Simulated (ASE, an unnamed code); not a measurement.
# Convergence of a linear-scaling basis for Ge(100) slab, H on both faces (72 atoms)

Wanted: errors and times of a linear-scaling basis for Ge(100) slab, H on both faces (72 atoms). A setting counts as converged where the r.m.s. difference of forces stays under 1 % of the r.m.s. force.

Main program and level: unnamed code; Kohn-Sham DFT, PBE, PAW (set soft_2), plane waves.

**1. The starting structure**

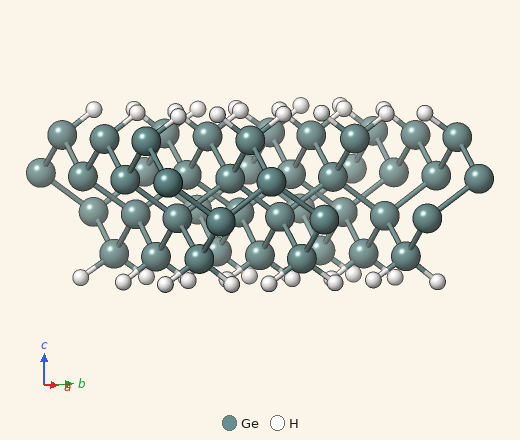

The starting structure, seen from the side, with the c axis up (germanium teal, hydrogen white). Some periodic images of atoms are drawn too.

The cell holds 72 atoms: 36 Ge and 36 H. Cell: a = 12.002 Å, b = 12.002 Å, c = 18.010 Å, α = 90.0°, β = 90.0°, γ = 90.0°. It derives from Ge (diamond-structure). Diamond-structure Ge (a = 5.658 Å), (100) slab of 4 atomic planes, 3 x 3 surface cells, H on the broken bonds of both faces, 12 Å of vacuum; displaced by a Gaussian of 0.02 Å. Regions: slab, 36 atoms (36 Ge); hydrogen, 36 atoms (36 H). Vacuum lies along c.

What the set-up can't give: Beside vacuum, support functions can miss their usual error bounds without a warning. Only the Γ point is sampled, in a cell whose shortest periodic width is 12 Å.

**2. Plane-wave single point**

The first run fixes the reference, at a cutoff of 420 eV.

The input, input.yaml:

```yaml
crystal:
  lattice:
    - [12.00243, 0.0, 0.0]
    - [0.0, 12.00243, 0.0]
    - [0.0, 0.0, 18.01019]
  atoms:
    - { symbol: Ge, position: [0.16692, 0.16853, 0.38065] }
    - { symbol: Ge, position: [0.0018, 0.16986, 0.46031] }
    - { symbol: Ge, position: [0.00106, 0.33303, 0.53834] }
    - { symbol: Ge, position: [0.17074, 0.0, 0.61762] }
    - { symbol: Ge, position: [0.16501, 0.49986, 0.38202] }
    - { symbol: Ge, position: [0.00286, 0.50231, 0.46208] }
    - { symbol: Ge, position: [0.00474, 0.66627, 0.53978] }
    - { symbol: Ge, position: [0.16586, 0.33149, 0.61781] }
    - { symbol: Ge, position: [0.16799, 0.83135, 0.38165] }
    - { symbol: Ge, position: [0.99997, 0.83474, 0.4617] }
    - { symbol: Ge, position: [0.00092, 0.0008, 0.5391] }
    - { symbol: Ge, position: [0.17053, 0.66861, 0.61721] }
    - { symbol: Ge, position: [0.50186, 0.16598, 0.38126] }
    - { symbol: Ge, position: [0.33812, 0.16784, 0.46213] }
    - { symbol: Ge, position: [0.33548, 0.33325, 0.53895] }
    - { symbol: Ge, position: [0.50042, 0.00111, 0.61614] }
    - { symbol: Ge, position: [0.50287, 0.49994, 0.38141] }
    - { symbol: Ge, position: [0.33492, 0.50243, 0.46304] }
    - { symbol: Ge, position: [0.33488, 0.66848, 0.53767] }
    - { symbol: Ge, position: [0.49939, 0.33275, 0.61851] }
    - { symbol: Ge, position: [0.50085, 0.83399, 0.38213] }
    - { symbol: Ge, position: [0.33375, 0.83551, 0.46107] }
    - { symbol: Ge, position: [0.334, 0.99975, 0.53852] }
    - { symbol: Ge, position: [0.50286, 0.66472, 0.61808] }
    - { symbol: Ge, position: [0.83466, 0.16928, 0.3833] }
    - { symbol: Ge, position: [0.66976, 0.16611, 0.46086] }
    - { symbol: Ge, position: [0.67015, 0.33562, 0.53816] }
    - { symbol: Ge, position: [0.83169, 0.99971, 0.61832] }
    - { symbol: Ge, position: [0.83725, 0.49799, 0.38117] }
    - { symbol: Ge, position: [0.6675, 0.49706, 0.46095] }
    - { symbol: Ge, position: [0.66782, 0.66702, 0.53878] }
    - { symbol: Ge, position: [0.83543, 0.33274, 0.61741] }
    - { symbol: Ge, position: [0.83452, 0.83348, 0.38332] }
    - { symbol: Ge, position: [0.66953, 0.83287, 0.46036] }
    - { symbol: Ge, position: [0.6694, 0.99849, 0.53873] }
    - { symbol: Ge, position: [0.83506, 0.66925, 0.61819] }
    - { symbol: H, position: [0.1667, 0.06091, 0.33401] }
    - { symbol: H, position: [0.1698, 0.27117, 0.33402] }
    - { symbol: H, position: [0.16671, 0.8957, 0.66871] }
    - { symbol: H, position: [0.16798, 0.10311, 0.66696] }
    - { symbol: H, position: [0.1719, 0.39712, 0.33211] }
    - { symbol: H, position: [0.16713, 0.60335, 0.33278] }
    - { symbol: H, position: [0.16934, 0.43682, 0.66534] }
    - { symbol: H, position: [0.16583, 0.23291, 0.66664] }
    - { symbol: H, position: [0.1687, 0.93712, 0.33388] }
    - { symbol: H, position: [0.16976, 0.72862, 0.33421] }
    - { symbol: H, position: [0.16814, 0.7686, 0.66981] }
    - { symbol: H, position: [0.16984, 0.55995, 0.66593] }
    - { symbol: H, position: [0.50466, 0.26855, 0.33299] }
    - { symbol: H, position: [0.50295, 0.06054, 0.33179] }
    - { symbol: H, position: [0.5037, 0.10466, 0.66748] }
    - { symbol: H, position: [0.50153, 0.89896, 0.66742] }
    - { symbol: H, position: [0.50081, 0.6044, 0.33398] }
    - { symbol: H, position: [0.50438, 0.39354, 0.33395] }
    - { symbol: H, position: [0.49916, 0.23042, 0.66877] }
    - { symbol: H, position: [0.50106, 0.43772, 0.66884] }
    - { symbol: H, position: [0.50036, 0.93549, 0.33407] }
    - { symbol: H, position: [0.49972, 0.73197, 0.33277] }
    - { symbol: H, position: [0.50399, 0.56286, 0.66937] }
    - { symbol: H, position: [0.50214, 0.77024, 0.66998] }
    - { symbol: H, position: [0.83686, 0.27225, 0.33195] }
    - { symbol: H, position: [0.83382, 0.06047, 0.33355] }
    - { symbol: H, position: [0.83378, 0.89482, 0.66665] }
    - { symbol: H, position: [0.83495, 0.10154, 0.66649] }
    - { symbol: H, position: [0.83835, 0.60418, 0.33255] }
    - { symbol: H, position: [0.83372, 0.39363, 0.33218] }
    - { symbol: H, position: [0.83541, 0.4398, 0.66829] }
    - { symbol: H, position: [0.83729, 0.22638, 0.66918] }
    - { symbol: H, position: [0.83645, 0.72824, 0.33715] }
    - { symbol: H, position: [0.83402, 0.93544, 0.33185] }
    - { symbol: H, position: [0.83369, 0.56288, 0.66943] }
    - { symbol: H, position: [0.83465, 0.77053, 0.66685] }
kpoints:
  mp_grid: { grid: [1, 1, 1] }
hamiltonian:
  xc: pbe
scf:
  occupations: { method: gaussian, width: 0.05 }
output:
  forces: true
  populations: intrinsic
  dos:
    method: { smearing: { sigma: 0.1 } }
    de: 0.1
    projected:
      site_lists:
        Ge: [Ge]
        H: [H]
        slab: [0, 1, 2, 3, 4, 5, 6, 7, 8, 9, 10, 11, 12, 13, 14, 15, 16, 17, 18, 19, 20, 21, 22, 23, 24, 25, 26, 27, 28, 29, 30, 31, 32, 33, 34, 35]
        hydrogen: [36, 37, 38, 39, 40, 41, 42, 43, 44, 45, 46, 47, 48, 49, 50, 51, 52, 53, 54, 55, 56, 57, 58, 59, 60, 61, 62, 63, 64, 65, 66, 67, 68, 69, 70, 71]
  eigenvalues: true
  write_density: true
  write_potential: true
  volumetric_format: npy
```

On the command line:

```sh
> dft run input.yaml --threads 8 --pin off --max-ram 15872MiB --backend cpu --events-out ev --progress --plain --runs-dir out
```

Numbers of over 12 decimals in the logs are rounded to 6 here.

The program printed:

```text
Engine: dft, aarch64-unknown-linux-gnu
Pseudopotentials: kind: paw
Pseudopotential: Ge, paw, valence charge 14, recommended cutoff 420 eV (normal), Ge.paw
Pseudopotential: H, paw, valence charge 1, recommended cutoff 420 eV (normal), H.paw
[... 5 lines on functional and potentials left out ...]
Crystal: 72 atoms, lattice volume = 2594.518 Å³
Basis set: ecut = 420 eV, 50653 PW (Γ), exchange–correlation on 162×162×250 points (8 copies of the dense FFT grid, shifted against one another)
Bands: 342, of which v1, the nominal top of the filled ones, is band 270 counted from 1 (269 counted from 0)
Symmetry: 1 space group operations
Space group: P1 (ITA 1), of the structure as read, at distance tolerance 1.4e-4 Å
k-points: 1
[... 5 lines on functional and potentials left out ...]
Initial density: superposition of atomic densities (neutral atoms: chi_scale 0, normalization atom), corrected by the library's trained network
Initial wavefunctions: pseudopotential atomic-orbital guess
Functional: x = pbe(κ = 0.804, μ = 0.219515), c = pbe(β = 0.066725)
SCF iter   1: F=—  HF=-155174.146724 eV  |F-HF|=—  |Δ(HF+E_count)|=         —  Δρ=2.06e-3  dr2=2.33e-1  ethr=1.77e-3  ⟨swp⟩=6.0  Hψ=1309  notcnv=0  defer=17
preconditioner: auto → Resta (q_TF=auto, 2.100 Å⁻¹)  ε∞=1.6  [insulator: Δε(μ)=1.713 eV  Ē_g=21.858 eV  σ=0.050 eV  W_gap=1.00  n_scr=380 (ndim 8)  ℏωp=16.9 eV  f_vac=0.575  D(μ)=0.00/eV (n_scr^D=0)  ε∞_Penn≈1.6  vacuum switching on, ρ_ref=3.5e-2 e/Å³]
SCF iter   2: F=—  HF=-155174.119714 eV  |F-HF|=—  |Δ(HF+E_count)|=   2.70e-2  Δρ=1.26e-3  dr2=5.38e-2  ethr=4.31e-5  ⟨swp⟩=3.0  Hψ=723  notcnv=0  defer=65
SCF iter   3: F=—  HF=-155174.117480 eV  |F-HF|=—  |Δ(HF+E_count)|=   2.23e-3  Δρ=5.99e-4  dr2=1.17e-2  ethr=9.96e-6  ⟨swp⟩=3.0  Hψ=547  notcnv=0  defer=65
SCF iter   4: F=—  HF=-155174.118925 eV  |F-HF|=—  |Δ(HF+E_count)|=   1.45e-3  Δρ=2.26e-4  dr2=3.11e-3  ethr=2.16e-6  ⟨swp⟩=2.0  Hψ=329  notcnv=0  defer=65
SCF iter   5: F=—  HF=-155174.118908 eV  |F-HF|=—  |Δ(HF+E_count)|=   1.70e-5  Δρ=8.20e-5  dr2=1.80e-4  ethr=5.75e-7  ⟨swp⟩=2.0  Hψ=353  notcnv=0  defer=65
SCF iter   6: F=—  HF=-155174.118927 eV  |F-HF|=—  |Δ(HF+E_count)|=   1.88e-5  Δρ=2.94e-5  dr2=4.07e-5  ethr=3.34e-8  ⟨swp⟩=2.0  Hψ=540  notcnv=0  defer=65
SCF iter   7: F=—  HF=-155174.119307 eV  |F-HF|=—  |Δ(HF+E_count)|=   3.80e-4  Δρ=1.12e-5  dr2=3.61e-6  ethr=7.54e-9  ⟨swp⟩=2.0  Hψ=397  notcnv=0  defer=65
SCF iter   8: F=—  HF=-155174.119309 eV  |F-HF|=—  |Δ(HF+E_count)|=   1.44e-6  Δρ=5.12e-6  dr2=1.55e-6  ethr=6.69e-10  ⟨swp⟩=2.0  Hψ=543  notcnv=0  defer=65
SCF iter   9: F=-155174.119309 eV  HF=-155174.119309 eV  |F-HF|=1.85e-8  |Δ(HF+E_count)|=   5.35e-7  Δρ=1.48e-6  dr2=3.98e-8  ethr=1.85e-11  ⟨swp⟩=20.0  Hψ=2736  notcnv=0
SCF 1 converged in 9 iterations: F = -155174.119309 eV  dr2 = 3.98e-8
  greatest PAW one-centre occupation: 0.998 electrons in one spin orbital (limit 2), on the Ge atom at site 7 (counted from 0), in its partial waves of l = 2
WARN: The output density's exchange-correlation potential varies sharply where the density is thin. Do not read a vacuum level from v_tot or v_xc, or from such a field of the output density. On a cell that repeats whose density bears no net charge and no dipole along the vacuum's axis use v_es (v_loc + v_h of the components); [...]
SCF converged after 9 iterations
Free energy (F): -155174.119309 eV
Harris-Foulkes:  -155174.119309 eV  (|F-HF|=1.85e-8)
Internal energy: -155174.119309 eV  (E = F + TS)
E sigma→0 (E₀):  -155174.119309 eV
Fermi energy:    0.307301 eV
--- Per-component energies (eV) ---
  E_band       = -9718.216945
  E_kinetic    = 4514.789466
  E_local      = -334899.182587  (includes V_loc(G=0)·N_el)
  E_nonlocal   = 15164.136461
  E_hartree    = 159800.932619
  E_xc         = -3038.669183
  E_vxc        = -2736.809733  (∫ρ·V_xc dr)
  E_paw        = -72774.460517  (= ΣΔE_a)
  E_vpaw       = -11362.951765  (= ΣTr[D̂ρ^β])
  E_aug_tail   = -0.033165  (compensation charges beyond the density's cutoff)
  E_ewald      = 76058.367597
  E_smearing   = -0.000000  (= −TS)
  E_closure    = 0.000000  (closes the sum)
  Σ components = -155174.119309   (vs F -155174.119309, Δ=0.00e0)
--- Forces (eV/Å), atoms counted from 1 ---
  atom   1  Ge     0.42550755    -0.69658021     0.98668466
  atom   2  Ge     0.00305194    -0.41728016    -0.17055254
  atom   3  Ge     0.04745112     0.29418801     0.31775223
  atom   4  Ge    -0.48978639    -0.29673509    -0.10601166
  atom   5  Ge     0.61127395     0.03417749     0.50091196
  atom   6  Ge    -0.29209983    -0.41494072    -0.32685869
  atom   7  Ge    -0.40215662     0.41251164     0.26695002
  atom   8  Ge     0.25736541     0.76441538    -1.01730416
  atom   9  Ge    -0.18195350     0.58350200     0.76262756
  atom  10  Ge     0.29461468    -0.17899992    -0.24553245
  atom  11  Ge     0.04622136     0.22280788     0.31777093
  atom  12  Ge     0.01356465    -0.62044441     0.16329903
  atom  13  Ge     0.25602163    -0.54041544     0.52293717
  atom  14  Ge    -0.55008901    -0.13813889    -0.66531897
[...]
atom  71  H     -0.00046399     0.68305972    -0.25154500
  atom  72  H      0.02288390     0.20455481     0.39040377
  max |Σ_I F_I| component: 5.89e-6 eV/Å
--- Band table (eV) ---
  k-point 0: bands = ["-24.5728", "-24.5515", "-24.5471", "-24.5302", [... 326 levels ...], "5.1278", "5.1381", "5.2339", "5.2449", "5.3564", "5.3886", "5.4323", "5.4515", "6.0805", "6.1021", "6.1335", "6.1401"]
--- intrinsic populations: 72 sites ---
  site symbol       q [e]
     0     Ge     13.8672
     1     Ge     14.0242
     2     Ge     14.0239
[...]
71      H      1.0545
  spilling = 0.000000 (of n_electrons = 540.000000)
```

The job ended after 19 s (8 threads of Arm Neoverse V2, shared host; peak memory 2.7 GiB).

The column dr2 measures how far the density is from self-consistency, as an energy; F and HF (Harris–Foulkes) agree once it is small.

The program notes that the exchange-correlation potential is rough where the density is thin.

The run gave:

```yaml
free_energy: -155174.1193 eV
free_energy_per_atom: -2155.1961 eV/atom
scf_cycles: 9
r_m_s_force_component: 0.3544 eV/Å
longest_force: 1.298 eV/Å
fermi_energy: 0.3073 eV
spacing_of_highest_filled_and_lowest_empty_level: 1.691 eV
potential_in_mid_vacuum_over_the_fermi_level: 3.884 eV
potential_4p5_a_over_the_upper_face: 3.891 eV
potential_4p5_a_under_the_lower_face: 3.875 eV
```

Length of the force by element:

```tsv
element	coordination	atoms	mean length of the force (eV/Å)	spread	least	most
Ge	all	36	0.665	0.274	0.227	1.30
H	all	36	0.436	0.214	0.173	0.916
```

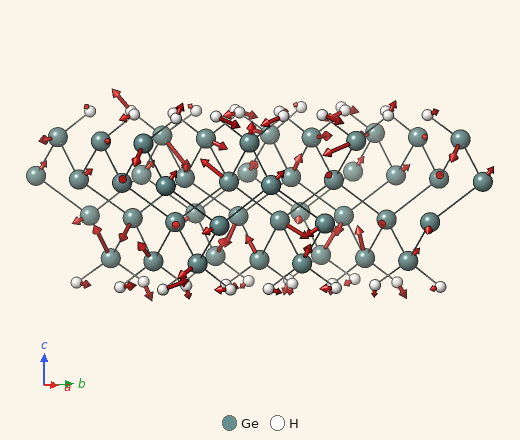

Forces as arrows; the longest in the cell is 1.30 eV/Å. Some periodic images of atoms are drawn too.

Intrinsic-atomic-orbital charges by element:

```tsv
element	coordination	atoms	mean charge (e)	spread	least	most
Ge	all	36	0.0537	0.0768	-0.027	0.138
H	all	36	-0.0537	0.0018	-0.0566	-0.0505
```

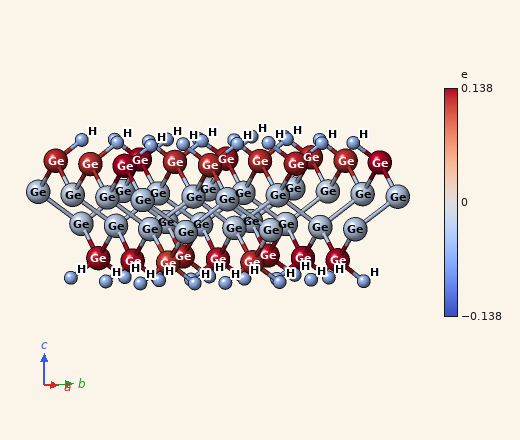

Atoms coloured by intrinsic-atomic-orbital charge. Some periodic images of atoms are drawn too.

By region:

```tsv
region	atoms	mean length of the force (eV/Å)	net charge (e)
slab	36	0.665	1.93
hydrogen	36	0.436	-1.93
```

Density of states as counts of states in windows of 1 eV (from the Fermi level), total and the larger projections:

```tsv
from (eV)	to (eV)	total	slab	Ge p	H s	hydrogen	Ge s
-14	-13	0.0	0.0	0.0	0.0	0.0	0.0
-13	-12	2.0	1.7	0.1	0.2	0.2	1.6
-12	-11	8.7	7.7	1.4	0.9	0.9	6.3
-11	-10	17.5	14.4	3.1	3.0	3.0	11.3
-10	-9	12.4	9.5	2.1	2.8	2.8	7.4
-9	-8	12.3	9.5	3.0	2.7	2.7	6.5
-8	-7	12.9	10.4	4.9	2.3	2.3	5.5
-7	-6	5.5	4.6	2.4	0.9	0.9	2.2
-6	-5	21.8	11.2	8.8	10.3	10.3	2.3
-5	-4	7.3	5.1	4.3	2.1	2.1	0.8
-4	-3	25.6	22.3	21.7	3.1	3.1	0.6
-3	-2	34.0	26.7	26.2	7.1	7.1	0.5
-2	-1	14.2	12.4	12.3	1.7	1.7	0.1
-1	0	5.8	5.7	5.7	0.1	0.1	0.0
0	1	2.9	2.5	0.9	0.3	0.3	1.7
1	2	23.8	20.8	12.9	1.8	1.8	7.8
2	3	17.9	12.7	11.1	2.6	2.6	1.6
3	4	36.2	21.5	16.0	4.1	4.1	5.5
4	5	46.2	19.4	18.6	3.7	3.7	0.8
```

Between -25 and -14 eV lie 360 more states.

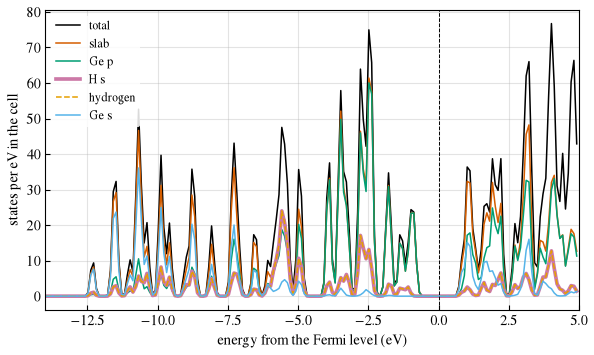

Total and projected density of states, with the broadening of the input.

The levels nearest the highest filled one (over half full), pooled over k-points and spins:

```tsv
level less the highest filled one (eV)	occupation
-0.523	2
-0.466	2
-0.252	2
-0.113	2
-0.0913	2
0	2
1.69	0
1.87	0
1.89	0
1.91	0
1.95	0
2.05	0
```

Planar average of the electrostatic potential energy along the normal, with the Fermi level as zero, after a running mean with a triangular window 4 Å wide at its base:

```tsv
height (Å)	potential energy (eV)
0.0	3.88
0.7	3.88
1.4	3.87
2.2	3.87
2.9	3.86
3.6	3.80
4.3	3.35
5.0	2.13
5.8	0.16
6.5	-1.92
7.2	-3.33
7.9	-3.98
8.6	-4.14
9.2	-4.14
9.9	-4.05
10.7	-3.50
11.4	-2.23
12.1	-0.23
12.8	1.84
13.5	3.22
14.3	3.80
15.0	3.89
15.7	3.90
16.4	3.89
17.1	3.89
17.9	3.88
```

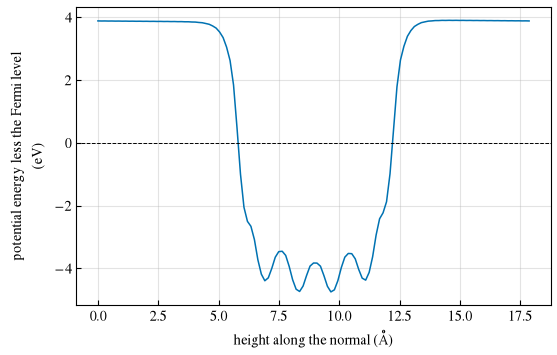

Planar average of the electrostatic potential energy; the dashed line is the Fermi level.

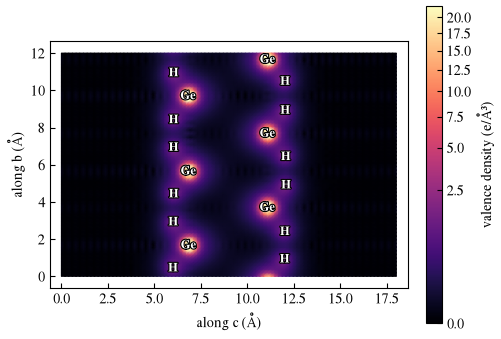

Valence density in the cb plane at fractional x = 0.165, with atoms of Ge and H within 0.2 Å of it. It is the smooth field of the valence electrons, not physical close to the nuclei. The map starts off the cell's origin, so that atoms lie inside it. The colour scale is stretched toward low values.

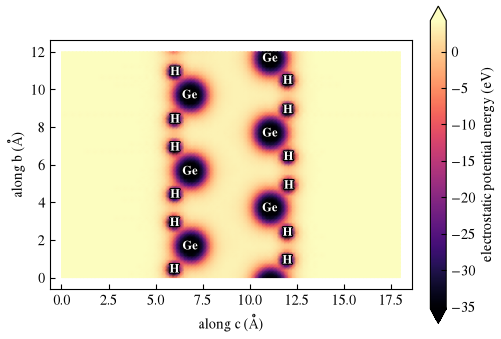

Electrostatic potential energy in the cb plane at fractional x = 0.165, with atoms of Ge and H within 0.2 Å of it. With pseudopotentials it is smooth inside the atoms' cores, unlike the true potential. The map starts off the cell's origin, so that atoms lie inside it.

Mean intrinsic-atomic-orbital charges: Ge +0.05, H -0.05 e. Charges this small depend on the projection, at times even in sign. By these charges the region 'slab' has given 1.9 e to 'hydrogen'; where the regions aren't neutral units, this includes their ionic charge. The largest share in the top eV of filled states is Ge p (90 % of the projected weight), and in the lowest eV of empty states Ge p (52 % of the projected weight). The potential stands 4.74 eV above the highest filled level over the upper face and 4.72 eV under the lower one, a reading of the ionisation potential at this level on the run's k-points.

[end of part 1 of 2]

[Logs are printed without paths, hosts, clocks, repeated set-up lines and the standing remarks that a program may print on its own settings, such as how far it seeks lower states.]

[Hosts, paths, dates, database ids (printed as entryN), source tags and the programs' standing remarks are cut or masked in the printed files.]
